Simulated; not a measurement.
# How the conductance of ZrB2/MoSe2/Hf changes with thickness, part 3 of 6

Aim: the conductance of ZrB2/MoSe2/Hf junctions as the barrier thickens. The lower electrode is ZrB2 AlB2(0001), the upper one Hf hcp(0001); the barrier is MoSe2 3R layers (two layers in the relaxed core). In the first transport cell, after relaxation, the nearest pair of electrode and barrier is B–Se at 3.25 Å, at a slant, too long for a bond, at the lower face and Hf–Se at 2.73 Å, along the normal, at the upper one. A gap without bonds adds to the barrier. All share a net of side 3.18 Å, which strains the lower electrode by +0.0 %, the upper one by -0.6 % and the barrier by -3.6 %, against typed lattice constants near PBE's. The first steps treat the bulk electrodes alone.

PBE+D3(BJ) DFT, plane waves, PAW files (the session's first sound run).

So far: Starting point; Layer spacing of the electrode, 3 atoms, electrode ZrB2 AlB2(0001); The strained electrode, 2 atoms, electrode Hf hcp(0001); Relaxing the interfaces.

**4. Relaxing the interfaces (continued)**

The steps of the relaxation:

| step | energy less that of the first step (eV) | largest force component (eV/Å) |
| --- | --- | --- |
| 1 | 0.0000 | 1.2921 |
| 2 | -0.2574 | 0.6449 |
| 3 | -0.3391 | 0.1590 |
| 4 | -0.3553 | 0.0441 |
| 5 | -0.3622 | 0.0375 |

Forces are held to the 6 operations that the run works with; a distortion that breaks them can't arise in this run.

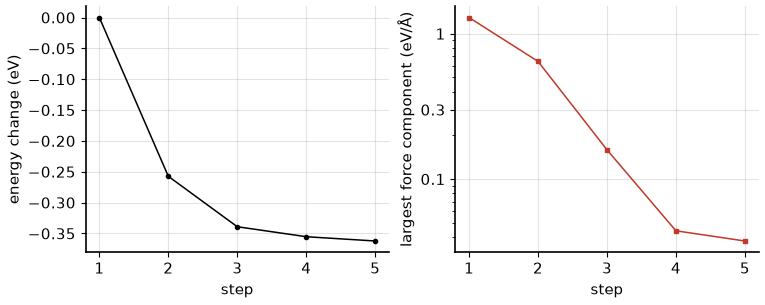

Energy and largest force along the relaxation.

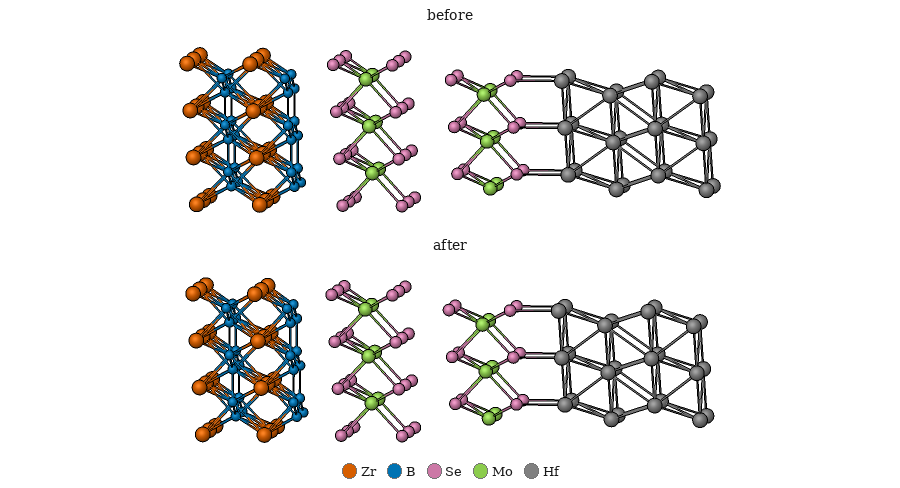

The structure before and after the relaxation, drawn at the same scale. Bonds to atoms that aren't drawn are left out.

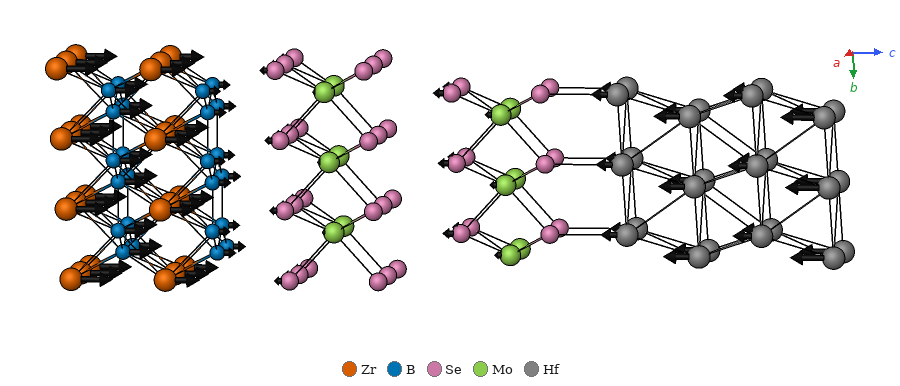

Displacements in the relaxation, exaggerated; the longest in the cell stands for 0.36 Å. Bonds to atoms that aren't drawn are left out. 2×3×1 cells are drawn. Some periodic images of atoms are drawn too.

The atoms that moved most (Å):

| atom | dx | dy | dz | length |
| --- | --- | --- | --- | --- |
| Hf16 | 0.000 | 0.000 | -0.363 | 0.363 |
| Zr1 | 0.000 | 0.000 | 0.340 | 0.340 |
| Hf14 | 0.000 | 0.000 | -0.281 | 0.281 |
| Zr4 | 0.000 | 0.000 | 0.262 | 0.262 |
| B2 | 0.000 | 0.000 | 0.248 | 0.248 |
| B3 | 0.000 | 0.000 | 0.248 | 0.248 |
| Hf15 | 0.000 | 0.000 | -0.206 | 0.206 |
| Hf13 | 0.000 | 0.000 | -0.181 | 0.181 |

This step gave:

```yaml
free_energy: -103676.0192 eV
fermi_energy: 9.647 eV
```

The largest force component on a free atom ends at 0.037 eV/Å. At one or more of this run's solves the program warned of density in the dipole ramp over its bound, where dipole, forces and levels can be off.

**5. Transmission over a wide range of energy**

This step: PBE DFT, plane waves, PAW files; ballistic transmission by layer matching between semi-infinite leads.

System of this step: ZrB2/MoSe2/Hf. The cell holds 40 atoms: 16 B, 7 Zr, 4 Se, 2 Mo and 11 Hf. Cell: a = 3.180 Å, b = 3.180 Å, c = 78.617 Å, α = 90.0°, β = 90.0°, γ = 120.0°. Regions: left electrode, 23 atoms (16 B and 7 Zr); barrier, 6 atoms (4 Se and 2 Mo); right electrode, 11 atoms (11 Hf). Vacuum lies along c.

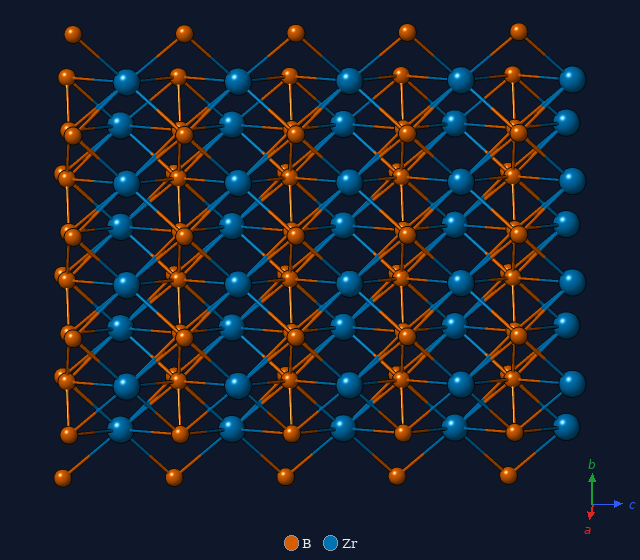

The cell of this step (boron orange, zirconium blue, selenium pink, molybdenum green, hafnium light grey). Drawn is a stretch of 16 Å of the 65 Å that the atoms span along c, seen along the normal of the bc plane, with neighbouring cells across it.

The relaxed core is set between ideal electrode layers (this cell holds 6 atomic planes between the electrodes; where that differs from the relaxed slab, whole periods were copied in or cut out without a new relaxation), which the solver continues as semi-infinite leads. A wide energy window on a coarse mesh (12×12) shows where the Fermi level lies against the barrier's bands; the projected density of states shows how far the metals' states reach in.

File input.yaml:

```yaml
crystal:
  lattice:
    - [3.18, 0.0, 0.0]
    - [-1.59, 2.753960784, 0.0]
    - [0.0, 0.0, 78.616562306]
  atoms:
    - { symbol: B, position: [0.33333333, 0.66666667, 0.089039762] }
    - { symbol: B, position: [0.66666667, 0.33333333, 0.089039762] }
    - { symbol: Zr, position: [0.0, 0.0, 0.11123152] }
    - { symbol: B, position: [0.33333333, 0.66666667, 0.1334232779] }
    - { symbol: B, position: [0.66666667, 0.33333333, 0.1334232779] }
    - { symbol: Zr, position: [0.0, 0.0, 0.1556150358] }
    - { symbol: B, position: [0.33333333, 0.66666667, 0.1778067937] }
    - { symbol: B, position: [0.66666667, 0.33333333, 0.1778067937] }
    - { symbol: Zr, position: [0.0, 0.0, 0.1999985516] }
    - { symbol: B, position: [0.33333333, 0.66666667, 0.2221903095] }
    - { symbol: B, position: [0.66666667, 0.33333333, 0.2221903095] }
    - { symbol: Zr, position: [0.0, 0.0, 0.2443820674] }
    - { symbol: B, position: [0.33333333, 0.66666667, 0.2665738254] }
    - { symbol: B, position: [0.66666667, 0.33333333, 0.2665738254] }
    - { symbol: Zr, position: [0.0, 0.0, 0.2887655833] }
    - { symbol: B, position: [0.33333333, 0.66666667, 0.3109573412] }
    - { symbol: B, position: [0.66666667, 0.33333333, 0.3109573412] }
    - { symbol: Zr, position: [0.0, 0.0, 0.3331490991] }
    - { symbol: B, position: [0.33333333, 0.66666667, 0.355340857] }
    - { symbol: B, position: [0.66666667, 0.33333333, 0.355340857] }
    - { symbol: Zr, position: [0.0, 0.0, 0.3775326149] }
    - { symbol: B, position: [0.33333333, 0.66666667, 0.3984945052] }
    - { symbol: B, position: [0.66666667, 0.33333333, 0.3983550688] }
    - { symbol: Se, position: [0.0, 0.0, 0.4325827451] }
    - { symbol: Mo, position: [0.66666667, 0.33333333, 0.4544742535] }
    - { symbol: Se, position: [0.0, 0.0, 0.4762135221] }
    - { symbol: Se, position: [0.66666667, 0.33333333, 0.5144043264] }
    - { symbol: Mo, position: [0.33333333, 0.66666667, 0.5361722392] }
    - { symbol: Se, position: [0.66666667, 0.33333333, 0.5582256964] }
    - { symbol: Hf, position: [0.66666667, 0.33333333, 0.592992262] }
    - { symbol: Hf, position: [0.33333333, 0.66666667, 0.6239746517] }
    - { symbol: Hf, position: [0.66666667, 0.33333333, 0.655861939] }
    - { symbol: Hf, position: [0.33333333, 0.66666667, 0.6877492264] }
    - { symbol: Hf, position: [0.66666667, 0.33333333, 0.7196365138] }
    - { symbol: Hf, position: [0.33333333, 0.66666667, 0.7515238011] }
    - { symbol: Hf, position: [0.66666667, 0.33333333, 0.7834110885] }
    - { symbol: Hf, position: [0.33333333, 0.66666667, 0.8152983759] }
    - { symbol: Hf, position: [0.66666667, 0.33333333, 0.8471856632] }
    - { symbol: Hf, position: [0.33333333, 0.66666667, 0.8790729506] }
    - { symbol: Hf, position: [0.66666667, 0.33333333, 0.910960238] }
kpoints:
  mp_grid: { grid: [12, 12, 1] }
scf:
  occupations: { method: fermi_dirac, width: 0.1 }
  max_iter: 150
hamiltonian:
  xc: pbe
output:
  transmission:
    kmesh: [12, 12]
    e_range: [-2.5, 2.5]
    de: 0.1
    leads: [[9, 12], [34, 36]]
  dos: { projected: true, e_range: [-6, 5], de: 0.05 }
  write_potential: true
  write_density: true
  volumetric_format: npy
  elf: true
```

Launch:

```
dft run input.yaml --threads 4 --pin off --max-ram 10240MiB --backend cpu --events-out ev --progress --plain --runs-dir out
```

Numbers of over 12 decimals in the logs are rounded to 6 here.

What it wrote:

```text
[...]
Crystal: 40 atoms, lattice volume = 688.492 Å³
Basis set: ecut = 420 eV, 13547 PW (Γ)
Bands: 306, of which v1, the nominal top of the filled ones, is band 255 counted from 1 (254 counted from 0)
Symmetry: 6 space group operations
[...]
k-points: 19 of 144 (time reversal used)
[...]
SCF iter   1: F=—  HF=-236526.405948 eV  |F-HF|=—  |Δ(HF+E_count)|=         —  Δρ=1.27e-2  dr2=1.59e2  ethr=1.77e-3  ⟨swp⟩=7.2  Hψ=22401  notcnv=0  defer=103
[...]
SCF iter  13: F=-236525.236631 eV  HF=-236525.236631 eV  |F-HF|=4.04e-8  |Δ(HF+E_count)|=   2.52e-8  Δρ=1.25e-6  dr2=6.14e-8  ethr=1.96e-11  ⟨swp⟩=14.1  Hψ=20911  notcnv=0
SCF 1 converged in 13 iterations: F = -236525.236631 eV  dr2 = 6.14e-8
[...]
transmission: 128 of 1273 steps passed
transmission: 258 of 1273 steps passed
[...]
transmission: 1273 of 1273 steps passed
WARN: The output density's exchange-correlation potential varies sharply where the density is thin. Do not read a vacuum level from v_tot or v_xc, or from such a field of the output density. On a cell that repeats whose density bears no net charge and no dipole along the vacuum's axis use v_es (v_loc + v_h of the components); under efield.dipole_correction with no amplitude use v_es + v_field, which holds any externa [...]
SCF converged after 13 iterations
Free energy (F): -236525.236631 eV
[...]
Internal energy: -236524.663559 eV  (E = F + TS)
E sigma→0 (E₀):  -236524.950095 eV
Entropy (-TS):   -0.573072 eV (-14.327 meV/atom)
Fermi energy:    13.658127 eV
[...]
--- Band table (eV; the first three rows and the last of 19) ---
  k-point 0: bands = [... 251 lower, 14.3277, 14.4748, 14.4783, 14.6280, 14.6280, 14.6352, 14.6352, 14.7050, ... 47 higher]
  k-point 1: bands = [... 251 lower, 14.3384, 14.3579, 14.4109, 14.4650, 14.4954, 14.5467, 14.5989, 14.6244, ... 47 higher]
  k-point 2: bands = [... 251 lower, 13.7214, 13.7788, 13.9478, 13.9922, 14.0481, 14.2444, 14.2492, 14.3886, ... 47 higher]
  k-point 18: bands = [... 251 lower, 13.2349, 13.5110, 13.5379, 13.5706, 13.6636, 13.6776, 13.7042, 13.7956, ... 47 higher]
--- Transmission ---
  basis      : 85 plane waves across, 67 finite elements along
  points     : 19, standing for a mesh of 12 x 12
  energies   : 51 from -2.500000 to 2.500000 eV about the Fermi level, 0.100000 eV apart; the leads are filled to 0.000000 eV, and channels, transmission and decay are at 0.000000 eV
  crystal 0  : B2Zr1, at the sites [9, 12], period 3.4893 Å, over 24.42 Å; its Hamiltonian steps by up to 55.8 meV: too much for a lead, lay more layers or, if its atoms are ordered, name the step of that order
    offset         : up to 0.0000 Å between an atom of the period and one for which it stands
    channels       : 3.402778e-1 a spin
    conductance    : none, the energies end too early or step too widely for 300 K: set another output.transmission.e_range or a lower de, or, where they end at an eighth of basis.ecutwfc, a higher one
    slowest decay  : 0.1111 /Å at (0.2500, 0.1667)
  crystal 1  : Hf2, at the sites [34, 36], period 5.0137 Å, over 25.07 Å; its Hamiltonian steps by up to 25.2 meV: too much for a lead, lay more layers or, if its atoms are ordered, name the step of that order
[...]
channels       : 7.500000e-1 a spin
[...]
slowest decay  : 0.1036 /Å at (0.2500, 0.1667)
  junction   : crystal 0 to crystal 1, 20.78 to 56.02 Å
    transmission   : 3.347812e-4 a spin
[...]
```

The job ended after 8.8 min (4 threads of Arm Neoverse V1, shared host; peak memory 6.8 GiB; 35 min of CPU time).

This step gave:

```yaml
free_energy: -236525.2366 eV
fermi_energy: 13.66 eV
level_to_which_the_leads_are_filled: 0 eV from the Fermi level
transmission_at_the_fermi_level_a_spin_zone_mean: 3.35e-4
channels_of_the_lower_lead: 0.3403
channels_of_the_upper_lead: 0.75
potential_step_in_the_lower_lead: 55.8 meV
potential_step_in_the_upper_lead: 25.2 meV
```

One spin. Transmission, zone mean against energy, zero at the Fermi level:

| energy (eV) | transmission, zone mean |
| --- | --- |
| -2.50 | 9.1e-5 |
| -2.10 | 0.00682 |
| -1.70 | 0.0135 |
| -1.30 | 0.00348 |
| -1.00 | 0.00607 |
| -0.60 | 8.8e-4 |
| -0.20 | 6.2e-6 |
| 0.00 | 3.3e-4 |
| 0.20 | 7.9e-4 |
| 0.60 | 0.00702 |
| 0.80 | 0.0455 |
| 1.00 | 0.0286 |
| 1.20 | 0.0404 |
| 1.30 | 0.0117 |
| 1.70 | 0.252 |
| 1.80 | 0.280 |
| 2.10 | 0.296 |
| 2.40 | 0.190 |
| 2.50 | 0.144 |

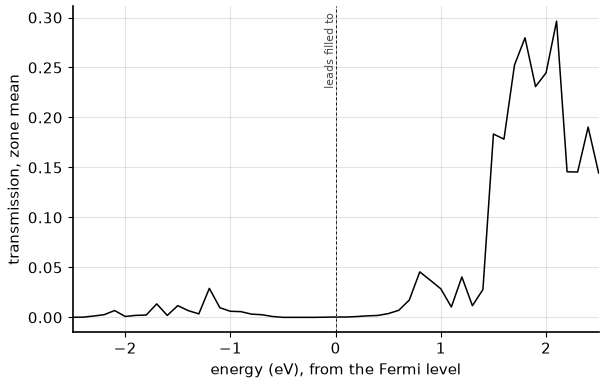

Transmission, zone mean, plotted against energy.

One spin. Table of open channels, zone mean by energy, zero at the Fermi level:

| energy (eV) | lower lead | upper lead |
| --- | --- | --- |
| -2.500 | 0.611 | 0.708 |
| -2.000 | 0.75 | 0.576 |
| -1.500 | 0.771 | 0.868 |
| -1.000 | 0.646 | 1.52 |
| -0.500 | 0.174 | 0.333 |
| 0.000 | 0.340 | 0.75 |
| 0.500 | 0.688 | 1.22 |
| 1.000 | 1.03 | 1.53 |
| 1.500 | 1.41 | 1.19 |
| 2.000 | 1.69 | 0.993 |
| 2.500 | 1.89 | 1.03 |

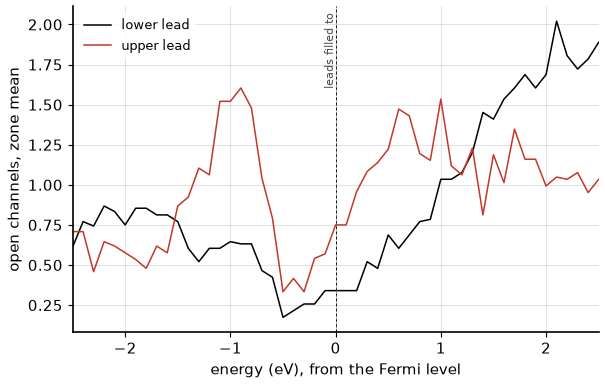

Open channels, zone mean against energy.

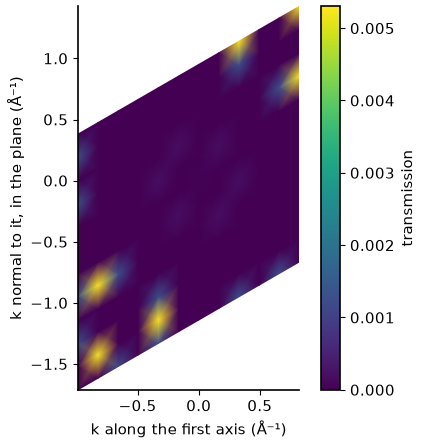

Transmission over k1 and k2. At 0.0000 eV from the Fermi level.

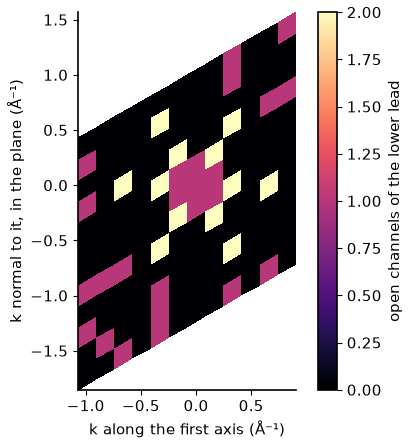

Open channels of the lower lead over k1 and k2. At 0.0000 eV from the Fermi level.

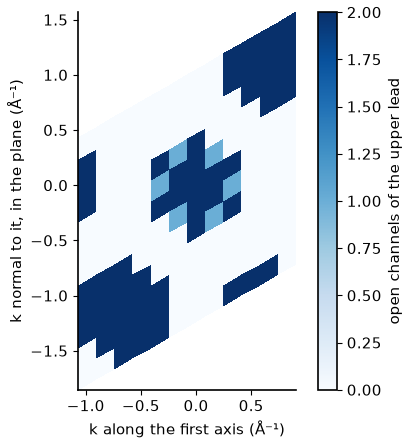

Open channels of the upper lead over k1 and k2. At 0.0000 eV from the Fermi level.

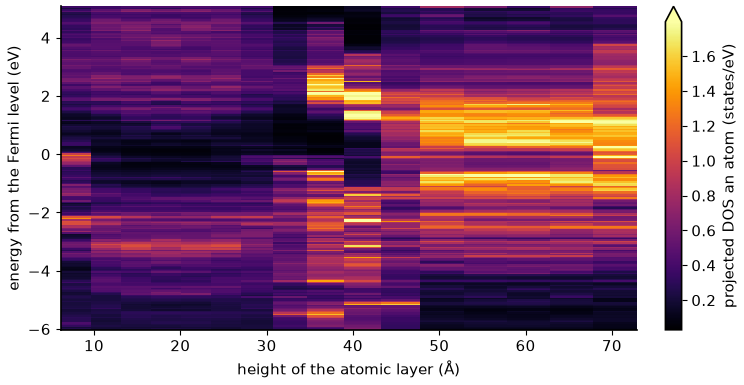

Projected DOS an atom over height of the atomic layer and energy from the Fermi level. Layers: B2 Zr B2 Zr B2 Zr B2 Zr B2 Zr B2 Zr B2 Zr B2 Se Mo Se Se Mo Se Hf Hf Hf Hf Hf Hf Hf Hf Hf Hf Hf; projections on atoms miss part of the total, and the computed bands can run out at the top of the range; a column is the mean of 2 neighbouring layers, the last of those left over.

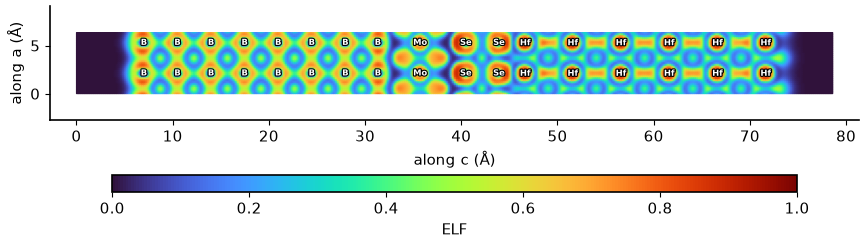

ELF in the ca plane at fractional y = 0.333, with atoms of B and Mo and Se and Hf within 0.2 Å of it. It is the smooth field of the valence electrons, not physical close to the nuclei.

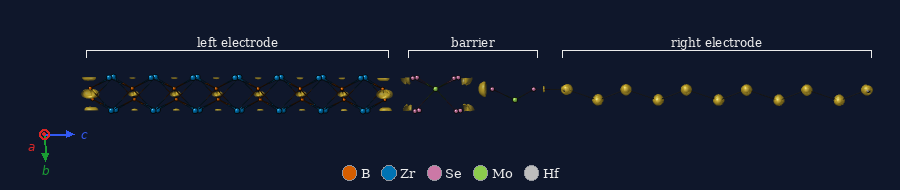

Surface of ELF = 0.84. Bonds to atoms that aren't drawn are left out.

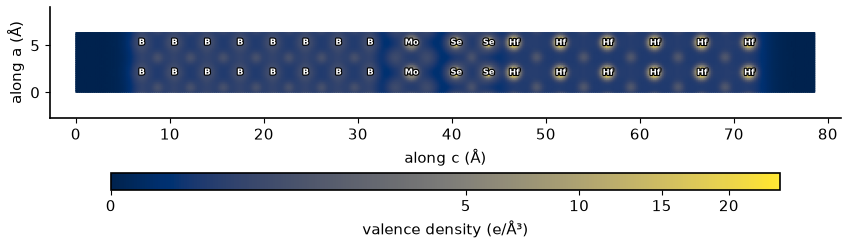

Valence density in the ca plane at fractional y = 0.333, with atoms of B and Mo and Se and Hf within 0.2 Å of it. It is the smooth field of the valence electrons, not physical close to the nuclei. The colour scale is stretched toward low values.

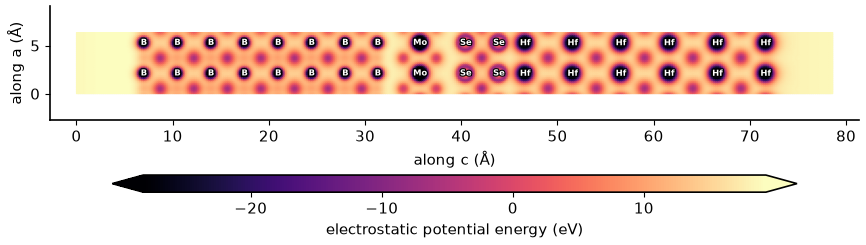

Electrostatic potential energy in the ca plane at fractional y = 0.333, with atoms of B and Mo and Se and Hf within 0.2 Å of it. With pseudopotentials it is smooth inside the atoms' cores, unlike the true potential.

At the Fermi level the transmission is 3.3e-4, as a zone mean for one spin on this coarse mesh. At the Fermi level the layers of this cell's barrier hold from 0.036 to 0.40 states an eV and atom. In the worse lead the potential repeats within 56 meV, which the program flags as too much for a lead, so G carries that doubt.

(Continued in part 4 of 6.)

[Logs are printed without paths, hosts, clocks, repeated set-up lines and the standing remarks that a program may print on its own settings, such as how far it seeks lower states.]

[Hosts, paths, dates, database ids (printed as entryN), source tags and the programs' standing remarks are cut or masked in the printed files.]
